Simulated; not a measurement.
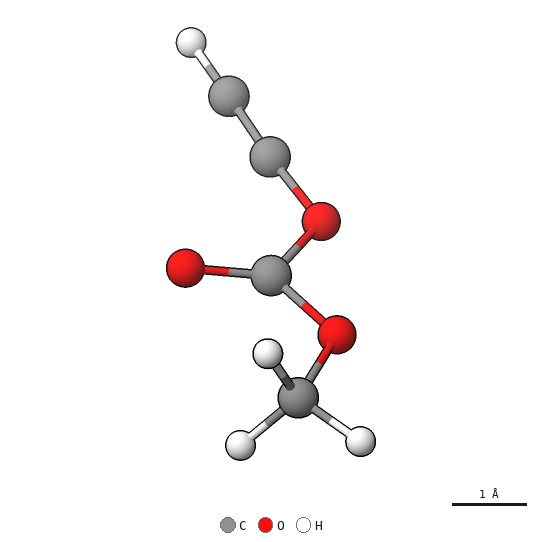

The structure as it stands in the input.

The calculation was set up as follows.

```yaml
crystal:
  periodic: [false, false, false]
  atoms:
    - {symbol: C, position_ang: [-1.514779, -2.072111, 2.216956]}
    - {symbol: C, position_ang: [-1.007637, -1.662924, 1.215778]}
    - {symbol: O, position_ang: [-0.469488, -1.305198, 0.082362]}
    - {symbol: C, position_ang: [0.003153, -0.018408, -0.004482]}
    - {symbol: O, position_ang: [-0.040467, 0.788722, 0.866503]}
    - {symbol: O, position_ang: [0.493089, 0.108418, -1.219345]}
    - {symbol: C, position_ang: [1.038840, 1.397960, -1.502124]}
    - {symbol: H, position_ang: [-1.963328, -2.420369, 3.115330]}
    - {symbol: H, position_ang: [1.398947, 1.342298, -2.525961]}
    - {symbol: H, position_ang: [0.269033, 2.163918, -1.406534]}
    - {symbol: H, position_ang: [1.857941, 1.620592, -0.818083]}
basis:
  gaussian: {orbitals: "6-31G*"}
hamiltonian: {xc: {name: BLYP}, dispersion: d4}
md: {timestep: 1 fs, n_steps: 30, ensemble: nvt_nose_hoover, temperature: 500, initial_velocities: maxwell_boltzmann, seed: 297}
```

It was started with:

```sh
dft run in.yaml --threads 4 --pin off --events-out ev --progress --plain --max-ram 10444MiB
```

What the program printed (its end):

```
mean field -10348.69479659 eV, -380.3075191773 hartree, gradient 1.3e-5 eV, S^2 0.000000; 1 other end points of the search recorded, 0 dependent functions left out
the calculation of the forces begins
reference -10348.69507652 eV, -380.3075294647 hartree; 26, 26 occupied and 87, 87 virtual orbitals, 1233 factors
md step    30: t =    30.00 fs  T =   348.4 K  F+E_penalty+E_count = -10349.14602540 eV  E_kin = 0.405361 eV  conserved = -10348.75261931 eV  (33 SCF iters, 3 dispersion substeps)
Total energy: -10349.14630533 eV, -380.3241118176 hartree
Atom 0 at    -1.621731    -2.236868     2.207601 Å, force     0.519522     0.575818    -0.793982 eV/Å
Atom 1 at    -1.054689    -1.653117     1.302376 Å, force     0.557599     0.258009    -1.044966 eV/Å
Atom 2 at    -0.489717    -1.310835     0.134176 Å, force     0.557698     0.412025    -0.100382 eV/Å
Atom 3 at     0.117021     0.039991     0.030806 Å, force    -1.785085    -1.266340    -0.172339 eV/Å
Atom 4 at    -0.037768     0.809441     0.946177 Å, force     0.902667     0.811746    -0.319982 eV/Å
Atom 5 at     0.552043     0.136657    -1.253214 Å, force     0.012916    -0.800844     0.673038 eV/Å
Atom 6 at     1.036254     1.441566    -1.697901 Å, force    -0.283685     0.198459     1.428259 eV/Å
Atom 7 at    -2.040643    -2.565217     3.103018 Å, force    -0.558505    -0.454615     1.025826 eV/Å
Atom 8 at     1.425538     1.345129    -2.714275 Å, force    -0.338222    -0.178118    -0.151826 eV/Å
Atom 9 at     0.179909     2.126597    -1.559861 Å, force     0.343213     0.240540    -0.492048 eV/Å
Atom 10 at     1.849361     1.743228    -1.021612 Å, force     0.071884     0.203322    -0.051597 eV/Å
Dipole moment:     0.295654     0.376398    -0.415185 e Å
```

The run converged.

Timing: the run behind this (11 atoms in its input) took 18 s of wall time on 4 threads of Intel Xeon Platinum 8488C. The host was shared with other jobs. The program was a development build.
